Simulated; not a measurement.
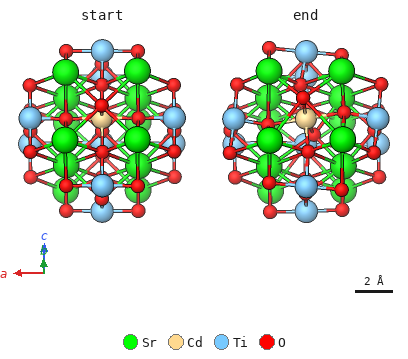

The structure of a defect cell of composition Sr8CdTi7O24 before (left) and after (right) a relaxation, at one scale.

The picture is a ball-and-stick view of the atoms within 5.0 Å of the atom that moves most (axes of the cell of the calculation (origin shifted)), seen from a free direction.

Theory: DFT, PBEsol, PAW, plane waves.

Input
```yaml
crystal:
  lattice:
    - [7.782821, 0.000000, 0.000000]
    - [0.000000, 7.782821, 0.000000]
    - [0.000000, 0.000000, 7.782821]
  atoms:
    - { symbol: Sr, position: [0.997509, 0.995668, 0.994212] }
    - { symbol: Sr, position: [0.001088, 0.998053, 0.496169] }
    - { symbol: Sr, position: [0.002775, 0.499810, 0.999161] }
    - { symbol: Sr, position: [0.001728, 0.504357, 0.505575] }
    - { symbol: Sr, position: [0.499696, 0.000942, 0.999137] }
    - { symbol: Sr, position: [0.497354, 0.996500, 0.496595] }
    - { symbol: Sr, position: [0.505725, 0.500656, 0.995598] }
    - { symbol: Sr, position: [0.500847, 0.499095, 0.499489] }
    - { symbol: Cd, position: [0.250205, 0.244152, 0.254023] }
    - { symbol: Ti, position: [0.246931, 0.251828, 0.750707] }
    - { symbol: Ti, position: [0.251270, 0.751382, 0.253316] }
    - { symbol: Ti, position: [0.251501, 0.748805, 0.750577] }
    - { symbol: Ti, position: [0.748128, 0.248869, 0.253073] }
    - { symbol: Ti, position: [0.756335, 0.250729, 0.744541] }
    - { symbol: Ti, position: [0.754190, 0.745946, 0.250443] }
    - { symbol: Ti, position: [0.750349, 0.750777, 0.746184] }
    - { symbol: O, position: [0.247183, 0.249928, 0.000577] }
    - { symbol: O, position: [0.250438, 0.248556, 0.499284] }
    - { symbol: O, position: [0.254577, 0.749141, 0.998376] }
    - { symbol: O, position: [0.248879, 0.748790, 0.496383] }
    - { symbol: O, position: [0.747610, 0.251106, 0.002990] }
    - { symbol: O, position: [0.750980, 0.248441, 0.496787] }
    - { symbol: O, position: [0.748241, 0.748853, 0.003451] }
    - { symbol: O, position: [0.749406, 0.748257, 0.500933] }
    - { symbol: O, position: [0.996966, 0.250768, 0.250955] }
    - { symbol: O, position: [0.000483, 0.248792, 0.748280] }
    - { symbol: O, position: [0.998250, 0.748559, 0.252625] }
    - { symbol: O, position: [0.999870, 0.748449, 0.751683] }
    - { symbol: O, position: [0.500239, 0.249174, 0.245715] }
    - { symbol: O, position: [0.498431, 0.251143, 0.750055] }
    - { symbol: O, position: [0.497903, 0.746160, 0.259679] }
    - { symbol: O, position: [0.500578, 0.752303, 0.752116] }
    - { symbol: O, position: [0.250383, 0.000826, 0.248933] }
    - { symbol: O, position: [0.252296, 0.995203, 0.749424] }
    - { symbol: O, position: [0.251168, 0.498437, 0.252705] }
    - { symbol: O, position: [0.253285, 0.497725, 0.753553] }
    - { symbol: O, position: [0.748859, 0.000978, 0.250646] }
    - { symbol: O, position: [0.748225, 0.999151, 0.749766] }
    - { symbol: O, position: [0.748545, 0.496292, 0.249961] }
    - { symbol: O, position: [0.753694, 0.502379, 0.751015] }
  symmetry: { detect: false }
kpoints:
  mp_grid: { grid: [1, 1, 1], shift: [0.25, 0.25, 0.25] }
hamiltonian:
  xc: pbesol
scf:
  occupations: { method: fermi_dirac, width: 0.01 }
relax:
  f_tol: 0.03
  max_steps: 80
  escape_saddle: false
  adjacent_minimum: "off"
output:
  forces: true
  eigenvalues: true
  populations: true
```

Launched with:
```bash
dft run in.yaml --threads 2 --pin off --max-ram 20900MiB --runs-dir r --events-out ev --progress --plain --backend cuda --devices 0, --max-vram 18GiB
```

### What changed between the two?

After 13 accepted moves (17 points after the start) the energy has fallen by 1.870 eV per cell of the calculation. Largest force component: 4.3 eV/Å at the start, 0.03 eV/Å at the end. The line search rejected the trial steps at points 10, 12, 14, 16 of the run. The largest move is that of O33, 0.46 Å along [−3 −1 −1]. Largest moves by element: O 0.46 Å, Sr 0.12 Å, Ti 0.08 Å, Cd 0.06 Å. The lattice vectors keep their values. Near-neighbour distances that change, for instance: Sr6–O33 2.722 → 3.233 Å, Sr4–O18 2.777 → 3.220 Å, Sr3–O35 2.762 → 3.205 Å, Sr5–O17 2.760 → 3.186 Å. Bond angles that change, for instance: Cd9–O35–Ti11 179.5° → 153.3°, Cd9–O33–Ti11 177.8° → 153.4°, Cd9–O17–Ti10 178.9° → 155.9°. The run took 17 s on 1 × NVIDIA H100 80GB HBM3 with 2 threads of AMD EPYC 7R13 Processor, peak memory 1.1 GiB.

Limits of the set-up: the periodic images lie only 7.8 Å apart, so the values are limited by the cell's size.
